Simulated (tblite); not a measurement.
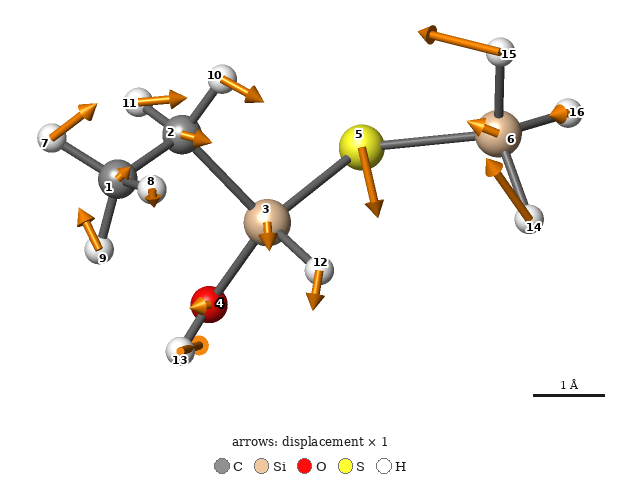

A relaxation of C2H10OSSi2. The starting structure is drawn; orange arrows show the displacements, at their true length. The two geometries are superimposed by the best rigid fit.

Style: ball-and-stick. Shown from a free direction.

These are results of GFN2-xTB geometry optimisation, gas phase in tblite 0.8.0, not measurements. 

Atoms of which element are displaced furthest, and by how much?

Answer. Hydrogen: up to 1.43 Å, against 1.04 Å for sulfur.

What happened in the run?

Answer. H15 moves most after the best rigid fit: 1.43 Å. By element the largest moves are H 1.43 Å, S 1.04 Å, Si 0.50 Å, C 0.47 Å, O 0.35 Å. Some distances before and after: Si3–O4 1.700 → 1.618 Å, O4–H13 1.004 → 0.954 Å, Si3–S5 2.131 → 2.164 Å, Si6–H15 1.486 → 1.459 Å. Among the angles between lasting bonds that change: Si3–O4–H13 108.9° → 121.4°, Si3–S5–Si6 112.6° → 104.3°, S5–Si6–H16 110.6° → 103.4°. Among other motions, groups turn about Si3–O4 by about 135°, Si3–S5 by about 60°, C1–C2 by about 20°. After 240 geometry steps the energy has fallen by 0.592 eV. Cost: 6.4 s on 1 thread of Intel(R) Xeon(R) Processor @ 2.50GHz (shared host).
